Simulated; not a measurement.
# Single-point calculation of PbF4

PbF4 (I4/mmm, 5 atoms in the cell), computed with DFT r2SCAN, scalar-relativistic, plane waves, PAW, no spin polarisation.

Figures and captions count atoms from 1; the log counts them from 0 in places.

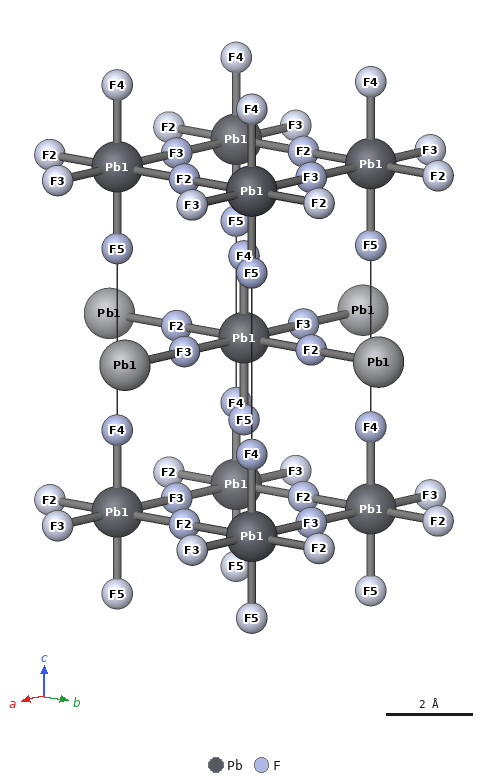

Fig. 1: The input geometry (ball-and-stick view of the cell 2 times as large as that of the calculation, set on its symmetry axes, seen at an oblique angle; neighbours outside the cell are drawn fainter; atoms are numbered from 1 in the order of the input). An atom can appear more than once, as a periodic image.

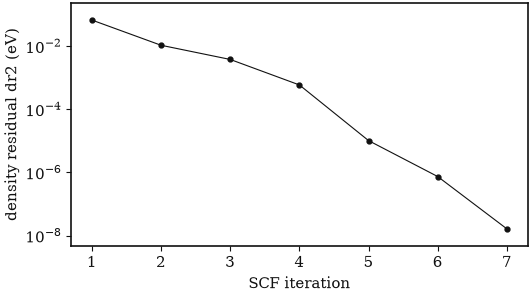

Fig. 2: Convergence of the self-consistent field: density residual dr2 against the SCF iteration. The residual falls at every step.

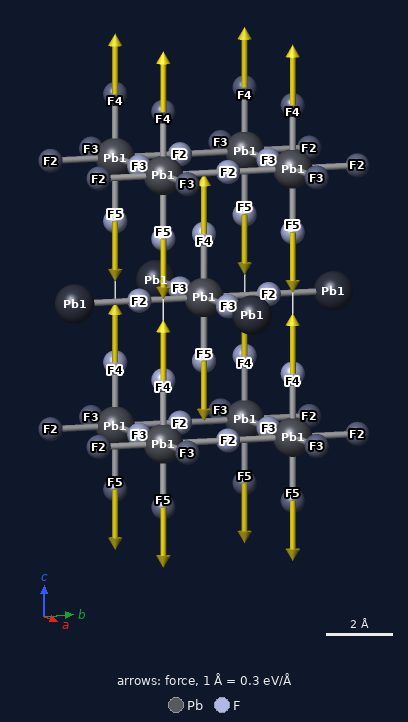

Fig. 3: Forces on the atoms as yellow arrows (ball-and-stick view of the cell 2 times as large as that of the calculation, set on its symmetry axes, seen slightly off an axis; neighbours outside the cell are drawn fainter; atoms are numbered from 1 in the order of the input). The largest act on F4, F5 (0.56 eV/Å). The geometry is not a stationary point of this energy.

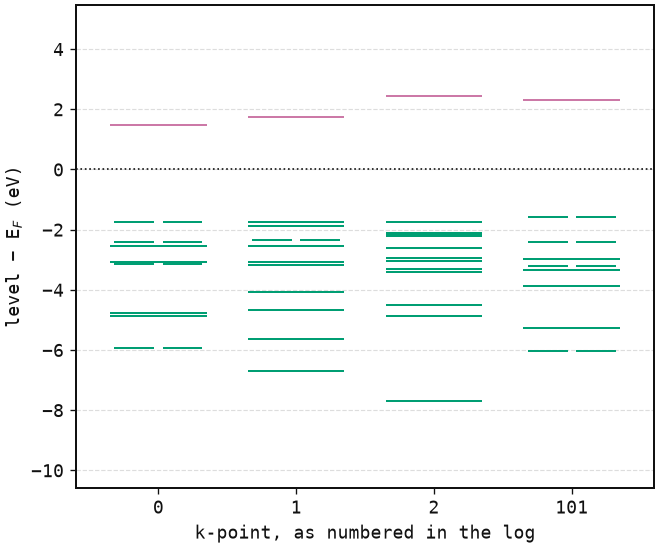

Fig. 4: Kohn–Sham levels near the Fermi level (dotted) at the few k-points that the log prints; levels within 0.02 eV of each other stand side by side. Among these points the highest filled and lowest empty levels are 3.07 eV apart; the gap on the full mesh, 2.96 eV, has an edge at a point that isn't printed.

The input that produced these results follows, with the program's output.

**Input file**
```yaml
crystal:
  lattice:
    - [-2.0971648524, 2.0971648524, 4.1164646731]
    - [2.0971648524, -2.0971648524, 4.1164646731]
    - [2.0971648524, 2.0971648524, -4.1164646731]
  atoms:
    - { symbol: Pb, position: [0.0, 0.0, 0.0] }
    - { symbol: F, position: [0.5, 0.0, 0.5] }
    - { symbol: F, position: [0.0, 0.5, 0.5] }
    - { symbol: F, position: [0.237, 0.237, 0.0] }
    - { symbol: F, position: [0.763, 0.763, 0.0] }
basis:
  ecutwfc: 500
  ecutrho_ratio: 4
kpoints:
  mp_grid: { grid: [10, 10, 10] }
hamiltonian:
  xc: r2scan
scf:
  occupations: { method: gaussian, width: 0.05 }
output:
  forces: true
  stress: true
  eigenvalues: true
```

Launch command:
```bash
dft run input.yaml --threads 8 --pin off --max-ram 15360MiB --backend cpu --events-out ev --progress --plain --runs-dir out
```

**What the program printed**
```
Engine: dft, x86_64-unknown-linux-gnu
Pseudopotentials: kind: paw
Pseudopotential: Pb, paw, valence charge 14, recommended cutoff 500 eV (meta_gga), Pb.paw
Pseudopotential: F, paw, valence charge 7, recommended cutoff 500 eV (meta_gga), F.paw
Functional definition: r2SCAN
  parameter k0 = 0.174
  parameter k1 = 0.065
  parameter a1 = 4.9479
  exchange = r2scan_x(k0 = k0, k1 = k1, a1 = a1)
  correlation = r2scan_c
Crystal: 5 atoms, lattice volume = 72.419 Å³
Basis set: ecut = 500 eV, 1839 PW (Γ), exchange–correlation on 160×160×160 points (64 copies of the dense FFT grid, shifted against one another)
Bands: 26, of which v1, the nominal top of the filled ones, is band 21 counted from 1 (20 counted from 0)
Symmetry: 16 space group operations
Space group: I4/mmm (ITA 139), of the structure as read, at distance tolerance 4.2e-5 Å
k-points: 102 of 1000
Non-local potential: Pb, projectors of the file, l = 0: 2, l = 1: 2, l = 2: 2, l = 3: 2
Non-local potential: F, projectors of the file, l = 0: 2, l = 1: 2, l = 2: 1
PAW form: soft (Blöchl's): semilocal exchange-correlation on the pseudo side does not see the compensation charge
PAW frozen core: Pb, regenerated for the run's functional (the file was generated under x = pbe(κ = 0.804, μ = 0.2195149727645171), c = pbe(β = 0.06672455060314922))
PAW frozen core: F, regenerated for the run's functional (the file was generated under x = pbe(κ = 0.804, μ = 0.2195149727645171), c = pbe(β = 0.06672455060314922))
PAW one-centre angular grid: Pb, 590 points (default); XC on 160 Gauss nodes
PAW one-centre angular grid: F, 302 points (default); XC on 160 Gauss nodes
Initial density: superposition of atomic densities (neutral atoms: chi_scale 0, normalization atom), corrected by the library's trained network
Initial wavefunctions: pseudopotential atomic-orbital guess
Functional: x = r2scan, c = r2scan; τ floored in thin density (d = 2e-4 eV/Å³)
SCF iter   1: F=—  HF=-15158.334493 eV  |F-HF|=—  |Δ(HF+E_count)|=         —  Δρ=1.12e-2  dr2=6.73e-2  dr2_τ=1.42e-1  ethr=1.77e-3  ⟨swp⟩=6.4  Hψ=12929  notcnv=0
preconditioner: auto → none  [insulator: Δε(μ)=3.067 eV  Ē_g=19.798 eV  σ=0.050 eV  W_gap=1.00  n_scr=14 (ndim 8)  ℏωp=28.3 eV  f_vac=0.163  D(μ)=0.00/eV (n_scr^D=0)  ε∞_Penn≈3.0]
SCF iter   2: F=—  HF=-15158.382063 eV  |F-HF|=—  |Δ(HF+E_count)|=   4.76e-2  Δρ=6.41e-3  dr2=1.07e-2  dr2_τ=2.09e-3  ethr=1.60e-4  ⟨swp⟩=3.0  Hψ=6250  notcnv=0  defer=102
SCF iter   3: F=—  HF=-15158.381290 eV  |F-HF|=—  |Δ(HF+E_count)|=   7.73e-4  Δρ=2.66e-3  dr2=3.80e-3  dr2_τ=3.67e-4  ethr=2.54e-5  ⟨swp⟩=2.0  Hψ=4896  notcnv=0
automatic band count: iteration 3 solves 25 bands in place of 26: the levels show a gap, and the empty bands left out lie too high to hold charge; the band table lists the bands solved (type scf.n_extra_bands for more)
SCF iter   4: F=—  HF=-15158.380699 eV  |F-HF|=—  |Δ(HF+E_count)|=   5.91e-4  Δρ=1.13e-3  dr2=5.92e-4  dr2_τ=6.85e-5  ethr=9.06e-6  ⟨swp⟩=2.0  Hψ=3812  notcnv=0
SCF iter   5: F=—  HF=-15158.380572 eV  |F-HF|=—  |Δ(HF+E_count)|=   1.27e-4  Δρ=2.30e-4  dr2=1.02e-5  dr2_τ=3.13e-6  ethr=1.41e-6  ⟨swp⟩=2.0  Hψ=3634  notcnv=0
SCF iter   6: F=—  HF=-15158.380571 eV  |F-HF|=—  |Δ(HF+E_count)|=   8.67e-7  Δρ=6.14e-5  dr2=7.41e-7  dr2_τ=2.49e-7  ethr=2.42e-8  ⟨swp⟩=2.1  Hψ=4587  notcnv=0
SCF iter   7: F=-15158.380572 eV  HF=-15158.380572 eV  |F-HF|=9.28e-9  |Δ(HF+E_count)|=   4.86e-7  Δρ=9.31e-6  dr2=1.63e-8  dr2_τ=3.06e-9  ethr=2.38e-10  ⟨swp⟩=7.1  Hψ=12767  notcnv=0
SCF 1 converged in 7 iterations: F = -15158.380572 eV  dr2 = 1.63e-8
  greatest PAW one-centre occupation: 0.988 electrons in one spin orbital (limit 2), on the Pb atom at site 0 (counted from 0), in its partial waves of l = 2
SCF converged after 7 iterations
Free energy (F): -15158.380572 eV
Harris-Foulkes:  -15158.380572 eV  (|F-HF|=9.28e-9)
Internal energy: -15158.380572 eV  (E = F + TS)
E sigma→0 (E₀):  -15158.380572 eV
Fermi energy:    2.802572 eV
--- Per-component energies (eV) ---
  E_band       = -305.271173
  E_kinetic    = 1122.903673
  E_local      = -3737.935998  (includes V_loc(G=0)·N_el)
  E_nonlocal   = 650.735417
  E_hartree    = 1430.848347
  E_xc         = -516.549228
  E_vxc        = -598.107535  (∫ρ·V_xc dr)
  E_paw        = -11263.686356  (= ΣΔE_a)
  E_vpaw       = -648.428800  (= ΣTr[D̂ρ^β])
  E_aug_tail   = 0.004122  (compensation charges beyond the density's cutoff)
  E_vtau       = 43.865314  (kinetic-family band-sum trace: ∫τ·v_τ [+ j·A + Jᵃ·Aᵃ] dr)
  E_ewald      = -2845.540485
  E_core_change = 0.839936  (= ΣΔE_core)
  E_smearing   = -0.000000  (= −TS)
  E_closure    = -0.000000  (closes the sum)
  Σ components = -15158.380572   (vs F -15158.380572, Δ=0.00e0)
--- Forces (eV/Å), atoms counted from 1 ---
  atom   1  Pb    -0.00000000     0.00000000     0.00000000
  atom   2  F      0.00000000     0.00000000     0.00000000
  atom   3  F      0.00000000     0.00000000    -0.00000000
  atom   4  F     -0.00000000     0.00000000     0.55626277
  atom   5  F      0.00000000    -0.00000000    -0.55626277
  max |Σ_I F_I| component: 1.36e-20 eV/Å
--- Stress (GPa, compression-positive) ---
        6.901401       0.000000      -0.000000
        0.000000       6.901401      -0.000000
       -0.000000      -0.000000       3.719306
  P = ⅓ Tr σ = 5.8407 GPa (58.407 kbar)
--- Band table (eV; the first three rows and the last of 102) ---
  k-point 0: bands = ["-21.2276", "-21.0057", "-20.3883", "-19.6097", "-12.9430", "-12.9172", "-12.9172", "-12.1692", "-12.0485", "-3.1215", "-3.1215", "-2.0713", "-1.9554", "-0.3326", "-0.3326", "-0.2843", "0.2686", "0.3818", "0.3818", "1.0442", "1.0442", "4.2824", "13.1754", "14.8705", "14.8705"]
  k-point 1: bands = ["-21.1840", "-20.9799", "-20.3801", "-19.6204", "-12.9517", "-12.9219", "-12.9202", "-12.2201", "-12.2195", "-3.9011", "-2.8262", "-1.8865", "-1.2845", "-0.3861", "-0.3613", "-0.2809", "0.2459", "0.4497", "0.4644", "0.9112", "1.0496", "4.5310", "13.2310", "14.5053", "14.9057"]
  k-point 2: bands = ["-21.0656", "-20.9103", "-20.3593", "-19.6483", "-12.9746", "-12.9342", "-12.9282", "-12.6366", "-12.3610", "-4.8806", "-2.0575", "-1.6945", "-0.6187", "-0.5185", "-0.2360", "-0.1425", "0.1764", "0.5831", "0.6214", "0.6865", "1.0611", "5.2338", "13.1935", "13.5878", "14.9408"]
  k-point 101: bands = ["-21.1811", "-21.0090", "-20.2193", "-19.8458", "-12.9423", "-12.9065", "-12.9065", "-12.1762", "-12.0484", "-3.2263", "-3.2263", "-2.4675", "-1.0798", "-0.5389", "-0.4071", "-0.4071", "-0.1872", "0.4032", "0.4032", "1.2148", "1.2148", "5.1255", "12.2613", "14.4280", "15.2775"]
```

**Key numbers**

- outcome: converged
- space group (tolerance 0.01 Å): I4/mmm (139)
- electrons treated: 42
- free energy: −15158.3806 eV
- Fermi energy: 2.803 eV
- gap on the k-point mesh: 2.96 eV
- pressure: 5.84 GPa
- largest force (length of the vector): 0.556 eV/Å
- hardware: 8 threads of Intel Xeon (Granite Rapids), 64 GiB of memory available, shared host
- wall time: 2 s (CPU time 13 s)
- peak memory: 0.86 GiB

**Remarks**

Spin–orbit coupling is left out, which matters for Pb. The cell is under a pressure of 5.8 GPa at this level, so it is not at its equilibrium volume.
